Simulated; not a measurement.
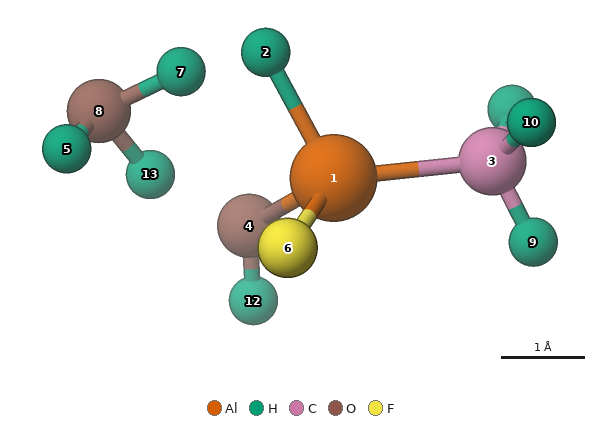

**Figure 1.** The input geometry (ball-and-stick view, seen at a tilt; atoms are numbered from 1 in the order of the input). Sticks mark near contacts. Bond lengths as drawn: Al–C 1.96 Å, Al–F 1.71 Å, Al–H 1.74 Å, Al–O 1.84 Å, C–H 1.11 Å and H–O 0.97 to 1.19 Å.

**Run report: CH₈AlFO₂, molecular dynamics (part 1 of 5)**

The run: molecular dynamics of CH₈AlFO₂. Method and program: RKS BLYP/def2-SVP.

It belongs to a series of runs on one base structure; here: dynamics from the highest image of the converged band. Figures and captions count atoms from 1; the log counts them from 0 in places.

### What the program printed
```
Engine: dft, x86_64-unknown-linux-gnu
Functional definition: BLYP
  parameter beta = 0.0042
  parameter a = 0.04918
  parameter b = 0.132
  parameter c = 0.2533
  parameter d = 0.349
  exchange = b88_x(beta = beta)
  correlation = lyp_c(a = a, b = b, c = c, d = d)
1249 factors; their error is unknown
mean field evaluation 1: about -14550.4291 eV, gradient 9.5e1 eV
mean field evaluation 2: about -14509.4022 eV, gradient 1.7e2 eV
mean field evaluation 4: about -14567.7825 eV, gradient 1.2e1 eV
mean field evaluation 8: about -14568.1196 eV, gradient 1.4e-1 eV
mean field evaluation 16: about -14568.0675 eV, gradient 1.4e-4 eV
mean field -14568.06745095 eV, -535.3666042315 hartree, gradient 5.6e-5 eV, S^2 0.000000; 0 other end points of the search recorded, 0 dependent functions left out
the calculation of the forces begins
reference -14568.06780422 eV, -535.3666172142 hartree; 26, 26 occupied and 88, 88 virtual orbitals, 1249 factors
md step     0: t =     0.00 fs  T =   100.0 K  F+E_penalty+E_count = -14568.06745095 eV  E_kin = 0.142186 eV  conserved = -14567.92526495 eV  (28 SCF iters)
these checks for a lower state are left out or cut short: starts, cluster_reference, orbital_swaps, neighbouring_geometries, increment
1249 factors; their error is unknown
mean field -14568.06416473 eV, -535.3664834652 hartree, gradient 1.1e-5 eV, S^2 0.000000; 0 other end points of the search recorded, 0 dependent functions left out
the calculation of the forces begins
reference -14568.06451808 eV, -535.3664964505 hartree; 26, 26 occupied and 88, 88 virtual orbitals, 1249 factors
md step     1: t =     0.50 fs  T =    97.7 K  F+E_penalty+E_count = -14568.06416473 eV  E_kin = 0.138964 eV  conserved = -14567.92520122 eV  (31 SCF iters)
[... from here on the SCF iterations and repeated set-up lines of each step are left out, up to the last step ...]
md step     2: t =     1.00 fs  T =    92.3 K  F+E_penalty+E_count = -14568.05636970 eV  E_kin = 0.131309 eV  conserved = -14567.92506117 eV  (31 SCF iters)
md step     3: t =     1.50 fs  T =    85.3 K  F+E_penalty+E_count = -14568.04622125 eV  E_kin = 0.121322 eV  conserved = -14567.92489895 eV  (32 SCF iters)
md step     4: t =     2.00 fs  T =    78.4 K  F+E_penalty+E_count = -14568.03623670 eV  E_kin = 0.111465 eV  conserved = -14567.92477166 eV  (32 SCF iters)
md step     5: t =     2.50 fs  T =    72.9 K  F+E_penalty+E_count = -14568.02839466 eV  E_kin = 0.103675 eV  conserved = -14567.92471963 eV  (32 SCF iters)
md step     6: t =     3.00 fs  T =    69.5 K  F+E_penalty+E_count = -14568.02350535 eV  E_kin = 0.098754 eV  conserved = -14567.92475177 eV  (32 SCF iters)
md step     7: t =     3.50 fs  T =    67.7 K  F+E_penalty+E_count = -14568.02106350 eV  E_kin = 0.096218 eV  conserved = -14567.92484522 eV  (32 SCF iters)
md step     8: t =     4.00 fs  T =    66.6 K  F+E_penalty+E_count = -14568.01960700 eV  E_kin = 0.094653 eV  conserved = -14567.92495419 eV  (31 SCF iters)
md step     9: t =     4.50 fs  T =    65.0 K  F+E_penalty+E_count = -14568.01743871 eV  E_kin = 0.092412 eV  conserved = -14567.92502649 eV  (32 SCF iters)
md step    10: t =     5.00 fs  T =    62.2 K  F+E_penalty+E_count = -14568.01344154 eV  E_kin = 0.088417 eV  conserved = -14567.92502447 eV  (32 SCF iters)
md step    11: t =     5.50 fs  T =    58.2 K  F+E_penalty+E_count = -14568.00765962 eV  E_kin = 0.082717 eV  conserved = -14567.92494287 eV  (32 SCF iters)
md step    12: t =     6.00 fs  T =    53.8 K  F+E_penalty+E_count = -14568.00136437 eV  E_kin = 0.076547 eV  conserved = -14567.92481698 eV  (31 SCF iters)
md step    13: t =     6.50 fs  T =    50.5 K  F+E_penalty+E_count = -14567.99650389 eV  E_kin = 0.071796 eV  conserved = -14567.92470786 eV  (32 SCF iters)
md step    14: t =     7.00 fs  T =    49.3 K  F+E_penalty+E_count = -14567.99476091 eV  E_kin = 0.070091 eV  conserved = -14567.92467013 eV  (31 SCF iters)
md step    15: t =     7.50 fs  T =    50.6 K  F+E_penalty+E_count = -14567.99671732 eV  E_kin = 0.071998 eV  conserved = -14567.92471956 eV  (32 SCF iters)
md step    16: t =     8.00 fs  T =    54.0 K  F+E_penalty+E_count = -14568.00161084 eV  E_kin = 0.076786 eV  conserved = -14567.92482520 eV  (31 SCF iters)
md step    17: t =     8.50 fs  T =    58.3 K  F+E_penalty+E_count = -14568.00780034 eV  E_kin = 0.082869 eV  conserved = -14567.92493157 eV  (29 SCF iters)
md step    18: t =     9.00 fs  T =    62.3 K  F+E_penalty+E_count = -14568.01361612 eV  E_kin = 0.088625 eV  conserved = -14567.92499098 eV  (31 SCF iters)
md step    19: t =     9.50 fs  T =    65.5 K  F+E_penalty+E_count = -14568.01810592 eV  E_kin = 0.093122 eV  conserved = -14567.92498384 eV  (31 SCF iters)
md step    20: t =    10.00 fs  T =    67.8 K  F+E_penalty+E_count = -14568.02135235 eV  E_kin = 0.096430 eV  conserved = -14567.92492234 eV  (31 SCF iters)
md step    21: t =    10.50 fs  T =    70.0 K  F+E_penalty+E_count = -14568.02430495 eV  E_kin = 0.099466 eV  conserved = -14567.92483858 eV  (30 SCF iters)
md step    22: t =    11.00 fs  T =    72.8 K  F+E_penalty+E_count = -14568.02827984 eV  E_kin = 0.103509 eV  conserved = -14567.92477129 eV  (31 SCF iters)
md step    23: t =    11.50 fs  T =    77.1 K  F+E_penalty+E_count = -14568.03435124 eV  E_kin = 0.109600 eV  conserved = -14567.92475125 eV  (31 SCF iters)
md step    24: t =    12.00 fs  T =    83.0 K  F+E_penalty+E_count = -14568.04287092 eV  E_kin = 0.118081 eV  conserved = -14567.92478962 eV  (31 SCF iters)
md step    25: t =    12.50 fs  T =    90.3 K  F+E_penalty+E_count = -14568.05329824 eV  E_kin = 0.128425 eV  conserved = -14567.92487363 eV  (30 SCF iters)
md step    26: t =    13.00 fs  T =    98.1 K  F+E_penalty+E_count = -14568.06440733 eV  E_kin = 0.139436 eV  conserved = -14567.92497102 eV  (31 SCF iters)
md step    27: t =    13.50 fs  T =   105.3 K  F+E_penalty+E_count = -14568.07478951 eV  E_kin = 0.149744 eV  conserved = -14567.92504515 eV  (29 SCF iters)
md step    28: t =    14.00 fs  T =   111.4 K  F+E_penalty+E_count = -14568.08343021 eV  E_kin = 0.158359 eV  conserved = -14567.92507155 eV  (29 SCF iters)
md step    29: t =    14.50 fs  T =   116.1 K  F+E_penalty+E_count = -14568.09009121 eV  E_kin = 0.165040 eV  conserved = -14567.92505152 eV  (30 SCF iters)
md step    30: t =    15.00 fs  T =   119.8 K  F+E_penalty+E_count = -14568.09528486 eV  E_kin = 0.170270 eV  conserved = -14567.92501455 eV  (29 SCF iters)
md step    31: t =    15.50 fs  T =   123.0 K  F+E_penalty+E_count = -14568.09982116 eV  E_kin = 0.174820 eV  conserved = -14567.92500088 eV  (30 SCF iters)
md step    32: t =    16.00 fs  T =   126.0 K  F+E_penalty+E_count = -14568.10419670 eV  E_kin = 0.179166 eV  conserved = -14567.92503090 eV  (30 SCF iters)
md step    33: t =    16.50 fs  T =   128.8 K  F+E_penalty+E_count = -14568.10827517 eV  E_kin = 0.183190 eV  conserved = -14567.92508506 eV  (30 SCF iters)
md step    34: t =    17.00 fs  T =   131.1 K  F+E_penalty+E_count = -14568.11155523 eV  E_kin = 0.186440 eV  conserved = -14567.92511513 eV  (30 SCF iters)
md step    35: t =    17.50 fs  T =   132.8 K  F+E_penalty+E_count = -14568.11385822 eV  E_kin = 0.188775 eV  conserved = -14567.92508312 eV  (29 SCF iters)
md step    36: t =    18.00 fs  T =   134.2 K  F+E_penalty+E_count = -14568.11587144 eV  E_kin = 0.190876 eV  conserved = -14567.92499588 eV  (29 SCF iters)
md step    37: t =    18.50 fs  T =   136.5 K  F+E_penalty+E_count = -14568.11905062 eV  E_kin = 0.194148 eV  conserved = -14567.92490226 eV  (28 SCF iters)
md step    38: t =    19.00 fs  T =   140.7 K  F+E_penalty+E_count = -14568.12490321 eV  E_kin = 0.200044 eV  conserved = -14567.92485892 eV  (31 SCF iters)
md step    39: t =    19.50 fs  T =   147.2 K  F+E_penalty+E_count = -14568.13414971 eV  E_kin = 0.209257 eV  conserved = -14567.92489290 eV  (30 SCF iters)
md step    40: t =    20.00 fs  T =   155.6 K  F+E_penalty+E_count = -14568.14629606 eV  E_kin = 0.221304 eV  conserved = -14567.92499250 eV  (30 SCF iters)
md step    41: t =    20.50 fs  T =   165.0 K  F+E_penalty+E_count = -14568.15977159 eV  E_kin = 0.234647 eV  conserved = -14567.92512425 eV  (30 SCF iters)
md step    42: t =    21.00 fs  T =   173.8 K  F+E_penalty+E_count = -14568.17242169 eV  E_kin = 0.247169 eV  conserved = -14567.92525259 eV  (30 SCF iters)
md step    43: t =    21.50 fs  T =   180.6 K  F+E_penalty+E_count = -14568.18207685 eV  E_kin = 0.256729 eV  conserved = -14567.92534776 eV  (31 SCF iters)
md step    44: t =    22.00 fs  T =   184.0 K  F+E_penalty+E_count = -14568.18705719 eV  E_kin = 0.261672 eV  conserved = -14567.92538564 eV  (29 SCF iters)
md step    45: t =    22.50 fs  T =   183.7 K  F+E_penalty+E_count = -14568.18658677 eV  E_kin = 0.261236 eV  conserved = -14567.92535039 eV  (30 SCF iters)
md step    46: t =    23.00 fs  T =   179.9 K  F+E_penalty+E_count = -14568.18107900 eV  E_kin = 0.255841 eV  conserved = -14567.92523812 eV  (30 SCF iters)
md step    47: t =    23.50 fs  T =   173.8 K  F+E_penalty+E_count = -14568.17220204 eV  E_kin = 0.247136 eV  conserved = -14567.92506640 eV  (31 SCF iters)
md step    48: t =    24.00 fs  T =   167.2 K  F+E_penalty+E_count = -14568.16259144 eV  E_kin = 0.237713 eV  conserved = -14567.92487799 eV  (30 SCF iters)
md step    49: t =    24.50 fs  T =   162.1 K  F+E_penalty+E_count = -14568.15516218 eV  E_kin = 0.230430 eV  conserved = -14567.92473247 eV  (31 SCF iters)
md step    50: t =    25.00 fs  T =   160.0 K  F+E_penalty+E_count = -14568.15217047 eV  E_kin = 0.227489 eV  conserved = -14567.92468193 eV  (32 SCF iters)
md step    51: t =    25.50 fs  T =   161.5 K  F+E_penalty+E_count = -14568.15440169 eV  E_kin = 0.229658 eV  conserved = -14567.92474358 eV  (32 SCF iters)
md step    52: t =    26.00 fs  T =   166.0 K  F+E_penalty+E_count = -14568.16090051 eV  E_kin = 0.236012 eV  conserved = -14567.92488834 eV  (31 SCF iters)
md step    53: t =    26.50 fs  T =   171.9 K  F+E_penalty+E_count = -14568.16941005 eV  E_kin = 0.244354 eV  conserved = -14567.92505627 eV  (32 SCF iters)
md step    54: t =    27.00 fs  T =   177.3 K  F+E_penalty+E_count = -14568.17729105 eV  E_kin = 0.252103 eV  conserved = -14567.92518813 eV  (32 SCF iters)
md step    55: t =    27.50 fs  T =   180.9 K  F+E_penalty+E_count = -14568.18245013 eV  E_kin = 0.257199 eV  conserved = -14567.92525094 eV  (30 SCF iters)
md step    56: t =    28.00 fs  T =   181.9 K  F+E_penalty+E_count = -14568.18387341 eV  E_kin = 0.258626 eV  conserved = -14567.92524782 eV  (28 SCF iters)
md step    57: t =    28.50 fs  T =   180.3 K  F+E_penalty+E_count = -14568.18161322 eV  E_kin = 0.256405 eV  conserved = -14567.92520822 eV  (30 SCF iters)
md step    58: t =    29.00 fs  T =   176.7 K  F+E_penalty+E_count = -14568.17634954 eV  E_kin = 0.251179 eV  conserved = -14567.92517062 eV  (30 SCF iters)
md step    59: t =    29.50 fs  T =   171.4 K  F+E_penalty+E_count = -14568.16880803 eV  E_kin = 0.243648 eV  conserved = -14567.92515958 eV  (29 SCF iters)
md step    60: t =    30.00 fs  T =   164.7 K  F+E_penalty+E_count = -14568.15937949 eV  E_kin = 0.234210 eV  conserved = -14567.92516928 eV  (30 SCF iters)
md step    61: t =    30.50 fs  T =   156.9 K  F+E_penalty+E_count = -14568.14819357 eV  E_kin = 0.223031 eV  conserved = -14567.92516290 eV  (29 SCF iters)
md step    62: t =    31.00 fs  T =   148.1 K  F+E_penalty+E_count = -14568.13564920 eV  E_kin = 0.210555 eV  conserved = -14567.92509417 eV  (29 SCF iters)
md step    63: t =    31.50 fs  T =   139.3 K  F+E_penalty+E_count = -14568.12306536 eV  E_kin = 0.198119 eV  conserved = -14567.92494593 eV  (30 SCF iters)
md step    64: t =    32.00 fs  T =   132.3 K  F+E_penalty+E_count = -14568.11289903 eV  E_kin = 0.188143 eV  conserved = -14567.92475566 eV  (29 SCF iters)
md step    65: t =    32.50 fs  T =   129.1 K  F+E_penalty+E_count = -14568.10816021 eV  E_kin = 0.183556 eV  conserved = -14567.92460422 eV  (29 SCF iters)
md step    66: t =    33.00 fs  T =   131.3 K  F+E_penalty+E_count = -14568.11120430 eV  E_kin = 0.186637 eV  conserved = -14567.92456727 eV  (29 SCF iters)
md step    67: t =    33.50 fs  T =   139.2 K  F+E_penalty+E_count = -14568.12259892 eV  E_kin = 0.197929 eV  conserved = -14567.92466985 eV  (29 SCF iters)
md step    68: t =    34.00 fs  T =   151.8 K  F+E_penalty+E_count = -14568.14072878 eV  E_kin = 0.215850 eV  conserved = -14567.92487852 eV  (29 SCF iters)
md step    69: t =    34.50 fs  T =   166.8 K  F+E_penalty+E_count = -14568.16227760 eV  E_kin = 0.237151 eV  conserved = -14567.92512692 eV  (29 SCF iters)
md step    70: t =    35.00 fs  T =   181.4 K  F+E_penalty+E_count = -14568.18324558 eV  E_kin = 0.257900 eV  conserved = -14567.92534520 eV  (29 SCF iters)
md step    71: t =    35.50 fs  T =   193.1 K  F+E_penalty+E_count = -14568.20006130 eV  E_kin = 0.274582 eV  conserved = -14567.92547904 eV  (29 SCF iters)
md step    72: t =    36.00 fs  T =   200.4 K  F+E_penalty+E_count = -14568.21046938 eV  E_kin = 0.284969 eV  conserved = -14567.92550059 eV  (30 SCF iters)
md step    73: t =    36.50 fs  T =   203.0 K  F+E_penalty+E_count = -14568.21400227 eV  E_kin = 0.288589 eV  conserved = -14567.92541284 eV  (30 SCF iters)
md step    74: t =    37.00 fs  T =   201.6 K  F+E_penalty+E_count = -14568.21195710 eV  E_kin = 0.286711 eV  conserved = -14567.92524592 eV  (30 SCF iters)
md step    75: t =    37.50 fs  T =   198.2 K  F+E_penalty+E_count = -14568.20692308 eV  E_kin = 0.281875 eV  conserved = -14567.92504845 eV  (29 SCF iters)
md step    76: t =    38.00 fs  T =   194.9 K  F+E_penalty+E_count = -14568.20200780 eV  E_kin = 0.277134 eV  conserved = -14567.92487345 eV  (28 SCF iters)
md step    77: t =    38.50 fs  T =   193.6 K  F+E_penalty+E_count = -14568.19998129 eV  E_kin = 0.275217 eV  conserved = -14567.92476451 eV  (29 SCF iters)
md step    78: t =    39.00 fs  T =   195.4 K  F+E_penalty+E_count = -14568.20256728 eV  E_kin = 0.277822 eV  conserved = -14567.92474560 eV  (30 SCF iters)
md step    79: t =    39.50 fs  T =   200.6 K  F+E_penalty+E_count = -14568.21005694 eV  E_kin = 0.285241 eV  conserved = -14567.92481597 eV  (31 SCF iters)
md step    80: t =    40.00 fs  T =   208.4 K  F+E_penalty+E_count = -14568.22131529 eV  E_kin = 0.296360 eV  conserved = -14567.92495567 eV  (29 SCF iters)
md step    81: t =    40.50 fs  T =   217.3 K  F+E_penalty+E_count = -14568.23411485 eV  E_kin = 0.308982 eV  conserved = -14567.92513264 eV  (29 SCF iters)
md step    82: t =    41.00 fs  T =   225.3 K  F+E_penalty+E_count = -14568.24567123 eV  E_kin = 0.320361 eV  conserved = -14567.92531053 eV  (28 SCF iters)
md step    83: t =    41.50 fs  T =   230.5 K  F+E_penalty+E_count = -14568.25325925 eV  E_kin = 0.327808 eV  conserved = -14567.92545086 eV  (28 SCF iters)
md step    84: t =    42.00 fs  T =   231.6 K  F+E_penalty+E_count = -14568.25485523 eV  E_kin = 0.329343 eV  conserved = -14567.92551247 eV  (29 SCF iters)
md step    85: t =    42.50 fs  T =   228.1 K  F+E_penalty+E_count = -14568.24979128 eV  E_kin = 0.324337 eV  conserved = -14567.92545416 eV  (29 SCF iters)
md step    86: t =    43.00 fs  T =   220.9 K  F+E_penalty+E_count = -14568.23934776 eV  E_kin = 0.314092 eV  conserved = -14567.92525538 eV  (28 SCF iters)
md step    87: t =    43.50 fs  T =   212.4 K  F+E_penalty+E_count = -14568.22696529 eV  E_kin = 0.302010 eV  conserved = -14567.92495526 eV  (28 SCF iters)
md step    88: t =    44.00 fs  T =   205.9 K  F+E_penalty+E_count = -14568.21751256 eV  E_kin = 0.292831 eV  conserved = -14567.92468121 eV  (29 SCF iters)
md step    89: t =    44.50 fs  T =   204.4 K  F+E_penalty+E_count = -14568.21529605 eV  E_kin = 0.290697 eV  conserved = -14567.92459871 eV  (30 SCF iters)
md step    90: t =    45.00 fs  T =   208.8 K  F+E_penalty+E_count = -14568.22160968 eV  E_kin = 0.296824 eV  conserved = -14567.92478580 eV  (28 SCF iters)
md step    91: t =    45.50 fs  T =   217.0 K  F+E_penalty+E_count = -14568.23363267 eV  E_kin = 0.308485 eV  conserved = -14567.92514737 eV  (29 SCF iters)
md step    92: t =    46.00 fs  T =   225.3 K  F+E_penalty+E_count = -14568.24583673 eV  E_kin = 0.320355 eV  conserved = -14567.92548140 eV  (29 SCF iters)
md step    93: t =    46.50 fs  T =   230.2 K  F+E_penalty+E_count = -14568.25296097 eV  E_kin = 0.327329 eV  conserved = -14567.92563216 eV  (28 SCF iters)
md step    94: t =    47.00 fs  T =   229.8 K  F+E_penalty+E_count = -14568.25238302 eV  E_kin = 0.326807 eV  conserved = -14567.92557626 eV  (28 SCF iters)
md step    95: t =    47.50 fs  T =   224.5 K  F+E_penalty+E_count = -14568.24458239 eV  E_kin = 0.319188 eV  conserved = -14567.92539422 eV  (29 SCF iters)
md step    96: t =    48.00 fs  T =   215.8 K  F+E_penalty+E_count = -14568.23203602 eV  E_kin = 0.306847 eV  conserved = -14567.92518894 eV  (29 SCF iters)
md step    97: t =    48.50 fs  T =   205.8 K  F+E_penalty+E_count = -14568.21770066 eV  E_kin = 0.292673 eV  conserved = -14567.92502788 eV  (29 SCF iters)
md step    98: t =    49.00 fs  T =   196.3 K  F+E_penalty+E_count = -14568.20397558 eV  E_kin = 0.279049 eV  conserved = -14567.92492661 eV  (30 SCF iters)
md step    99: t =    49.50 fs  T =   188.2 K  F+E_penalty+E_count = -14568.19241197 eV  E_kin = 0.267545 eV  conserved = -14567.92486716 eV  (30 SCF iters)
md step   100: t =    50.00 fs  T =   182.2 K  F+E_penalty+E_count = -14568.18394346 eV  E_kin = 0.259119 eV  conserved = -14567.92482406 eV  (31 SCF iters)
md step   101: t =    50.50 fs  T =   179.0 K  F+E_penalty+E_count = -14568.17924532 eV  E_kin = 0.254459 eV  conserved = -14567.92478645 eV  (30 SCF iters)
md step   102: t =    51.00 fs  T =   178.7 K  F+E_penalty+E_count = -14568.17887601 eV  E_kin = 0.254106 eV  conserved = -14567.92477027 eV  (31 SCF iters)
md step   103: t =    51.50 fs  T =   181.6 K  F+E_penalty+E_count = -14568.18302713 eV  E_kin = 0.258214 eV  conserved = -14567.92481285 eV  (30 SCF iters)
md step   104: t =    52.00 fs  T =   187.1 K  F+E_penalty+E_count = -14568.19097608 eV  E_kin = 0.266029 eV  conserved = -14567.92494757 eV  (29 SCF iters)
md step   105: t =    52.50 fs  T =   193.7 K  F+E_penalty+E_count = -14568.20062380 eV  E_kin = 0.275455 eV  conserved = -14567.92516904 eV  (30 SCF iters)
md step   106: t =    53.00 fs  T =   199.2 K  F+E_penalty+E_count = -14568.20863834 eV  E_kin = 0.283229 eV  conserved = -14567.92540891 eV  (29 SCF iters)
md step   107: t =    53.50 fs  T =   201.1 K  F+E_penalty+E_count = -14568.21153612 eV  E_kin = 0.285988 eV  conserved = -14567.92554844 eV  (30 SCF iters)
md step   108: t =    54.00 fs  T =   198.3 K  F+E_penalty+E_count = -14568.20747314 eV  E_kin = 0.281995 eV  conserved = -14567.92547832 eV  (30 SCF iters)
md step   109: t =    54.50 fs  T =   191.8 K  F+E_penalty+E_count = -14568.19782543 eV  E_kin = 0.272642 eV  conserved = -14567.92518313 eV  (29 SCF iters)
md step   110: t =    55.00 fs  T =   184.6 K  F+E_penalty+E_count = -14568.18730333 eV  E_kin = 0.262509 eV  conserved = -14567.92479447 eV  (30 SCF iters)
md step   111: t =    55.50 fs  T =   181.0 K  F+E_penalty+E_count = -14568.18190668 eV  E_kin = 0.257371 eV  conserved = -14567.92453602 eV  (30 SCF iters)
md step   112: t =    56.00 fs  T =   183.6 K  F+E_penalty+E_count = -14568.18558410 eV  E_kin = 0.261013 eV  conserved = -14567.92457124 eV  (28 SCF iters)
md step   113: t =    56.50 fs  T =   192.0 K  F+E_penalty+E_count = -14568.19781126 eV  E_kin = 0.272931 eV  conserved = -14567.92488026 eV  (29 SCF iters)
md step   114: t =    57.00 fs  T =   202.9 K  F+E_penalty+E_count = -14568.21384620 eV  E_kin = 0.288558 eV  conserved = -14567.92528774 eV  (29 SCF iters)
md step   115: t =    57.50 fs  T =   212.2 K  F+E_penalty+E_count = -14568.22730061 eV  E_kin = 0.301701 eV  conserved = -14567.92559994 eV  (29 SCF iters)
md step   116: t =    58.00 fs  T =   216.2 K  F+E_penalty+E_count = -14568.23308472 eV  E_kin = 0.307372 eV  conserved = -14567.92571238 eV  (29 SCF iters)
md step   117: t =    58.50 fs  T =   213.4 K  F+E_penalty+E_count = -14568.22910898 eV  E_kin = 0.303485 eV  conserved = -14567.92562384 eV  (30 SCF iters)
md step   118: t =    59.00 fs  T =   204.7 K  F+E_penalty+E_count = -14568.21643784 eV  E_kin = 0.291044 eV  conserved = -14567.92539342 eV  (30 SCF iters)
```

Time and hardware: the BLYP/def2-SVP dynamics run behind this (13 atoms in its input) took 5.2 min (wall time) on 2 threads of Intel Xeon Platinum 8488C (Sapphire Rapids), with a peak memory of 0.16 GiB. Command: `dft run input.yaml --threads 2 --pin off --max-ram 3072MiB --backend cpu --events-out ev --progress --plain --runs-dir out`. The host was shared with other jobs. The program was a development build.
